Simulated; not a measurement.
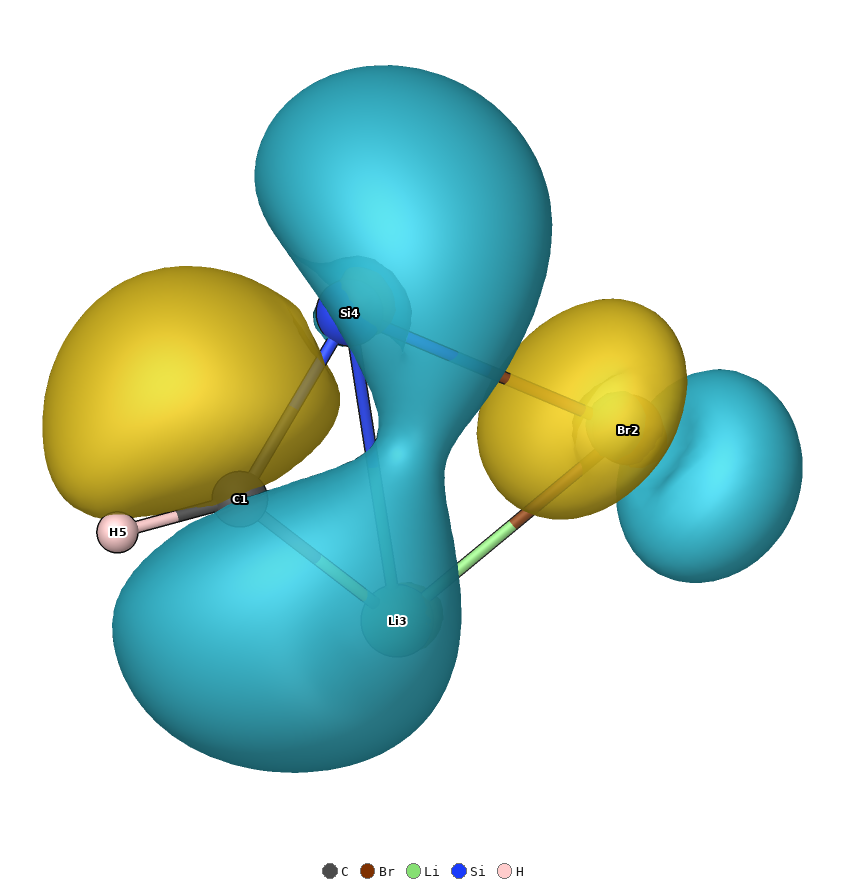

Figure. CHBrLiSi (SMILES [CH]1[Li]2<-[Br][Si]12) (doublet). One frontier orbital at ±0.08 Å⁻³ᐟ² (yellow and cyan are the two phases), seen at a tilt.

Geometry: B3LYP-D3(BJ)/6-311G**.

All numbers below come from isolated molecule in a Gaussian basis; Kohn-Sham density functional theory, functional PBE0.

```yaml
atoms:
  - { symbol: C, position_ang: [-1.6069, -1.5627, -0.4847] }
  - { symbol: Br, position_ang: [0.4171, -4.1040, 0.0730] }
  - { symbol: Li, position_ang: [-1.8682, -3.4709, 0.1495] }
  - { symbol: Si, position_ang: [-0.1110, -2.0002, -1.2265] }
  - { symbol: H, position_ang: [-2.2805, -0.7146, -0.5581] }
```

Which orbital is it: HOMO (β) or LUMO (β)?

Answer. The LUMO (β), at −3.17 eV. It lies mainly on C1 (about 40 %), Si4 (about 35 %), Br2 (about 10 %) and Li3 (about 10 %).

The run behind this (5 atoms in its input) took 13 s (wall time) on 2 threads of Intel Xeon at 2.7 GHz. The host was shared, so the time is rough. The program was a development build.
